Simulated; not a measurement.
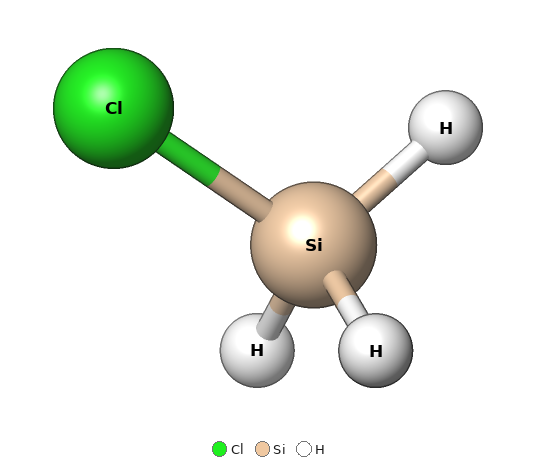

The computed structure is the end point of a PBE0-D4/def2-TZVP optimisation. Method: RKS PBE0-D4/def2-TZVP.

Q: Give the harmonic zero-point energy at this level.

A: 68.6 kJ/mol.

Q: What is the dipole moment?

A: 1.26 D.

The PBE0-D4/def2-TZVP vibrational analysis behind this (5 atoms in its input) took 3.9 s of wall time on 4 threads (processor not recorded). The program was a development build.
